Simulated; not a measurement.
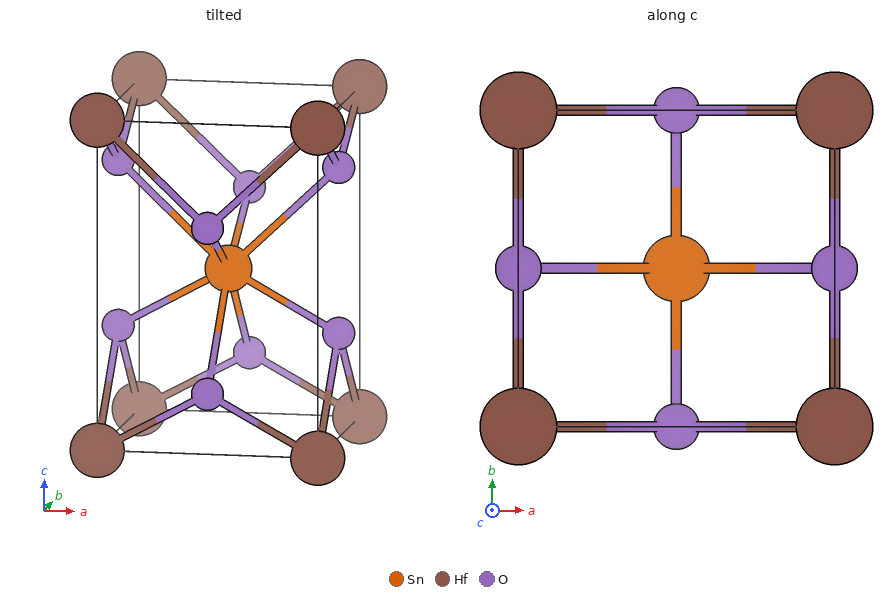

The image is a ball-and-stick drawing of a crystal, viewed slightly off an axis and along the c axis. The conventional unit cell is outlined; an atom on or near a face, edge or corner is repeated at each equivalent position.

HfSnO$_{4}$, space group P-4m2 (No. 115), a = 3.564 Å, b = 3.564 Å, c = 5.338 Å, α = 90.00°, β = 90.00°, γ = 90.00°. Provenance: a structure type filled with these elements by a generator (whether the compound takes this form wasn't checked). Earlier steps of the study, as a rule a relaxation of our own, may have changed the cell and positions, so they can lie some per cent off the listed ones. It was the input of a calculation with the program.

This one geometry was computed with an electronic-structure code (DFT, plane waves, PAW) at five levels of theory: PBE, PBE with spin-orbit coupling, HSE06, r2SCAN and PBE0. It was relaxed beforehand with r2SCAN.

Which level gives the highest pressure at this volume, and what does that say about its equilibrium volume?

Highest: PBE (7.1 GPa) and PBE with spin-orbit coupling (6.9 GPa), which points to the largest equilibrium volume. Lowest, with the smallest volume: HSE06 (-1.1 GPa) and PBE0 (-1.1 GPa). Levels within 0.5 GPa of each other can't be told apart.

How does the band gap change with the level of theory?

PBE: a gap of 2.03 eV, indirect; PBE with spin-orbit coupling: a gap of 2.04 eV, indirect; r2SCAN: a gap of 2.58 eV, indirect; HSE06: a gap of 3.43 eV, indirect; PBE0: a gap of 4.16 eV, indirect.

Collect the results in a table.

| level | cutoff (eV) | k-mesh of the run's cell | gap (eV) | pressure (GPa) |
| --- | --- | --- | --- | --- |
| PBE | 420 | 8×8×6 | 2.03 | 7.1 |
| PBE with spin-orbit coupling | 420 | 8×8×6 | 2.04 | 6.9 |
| HSE06 | 420 | 4×4×4 | 3.43 | -1.1 |
| r2SCAN | 500 | 8×8×6 | 2.58 | 0.0 |
| PBE0 | 420 | 4×4×4 | 4.16 | -1.1 |

Gaps are taken on the k-mesh, the band path or extra points of each run.

Run times: 5 timed runs behind this (inputs of 6 atoms) took 6 to 40 s of wall time each (median 34 s), on 4 threads of Arm Neoverse V2. Among them: PBE band structure, 6 s; r2SCAN single point, 8.8 s; PBE0 single point, 39 s; HSE06 single point, 40 s. Launch command: `dft run input.yaml --threads 4 --pin off --max-ram 6451MiB --backend cpu --events-out ev --progress --plain --runs-dir out`. Each time covers all that its run computed. The hosts were shared, so the times are rough. The program was a development build.
